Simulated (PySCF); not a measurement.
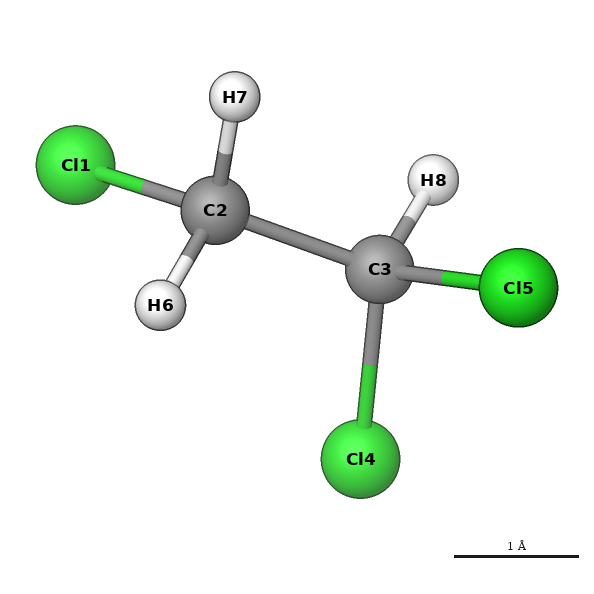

Atoms carry their numbers in the input. The computed structure is the end point of a PBE0-D3(BJ)/def2-SVP optimisation. No frequency run is at hand to confirm it as a minimum.

Question: What is the geometry at C3?

Answer: C3 has 4 neighbours (C2 at 1.51, Cl4 at 1.77, Cl5 at 1.78, H8 at 1.10 Å); the arrangement is tetrahedral.

Question: How are the neighbours of atom 2 arranged?

Answer: C2 has 4 neighbours (Cl1 at 1.77, C3 at 1.51, H6 at 1.10, H7 at 1.10 Å); the arrangement is tetrahedral.

Question: What is the dihedral angle Cl1–C2–C3–Cl4?

Answer: 64° in size, that is gauche.

Run time: the PBE0-D3(BJ)/def2-SVP geometry optimisation behind this (8 atoms in its input) took 37 s (wall time) on one thread (processor not recorded).
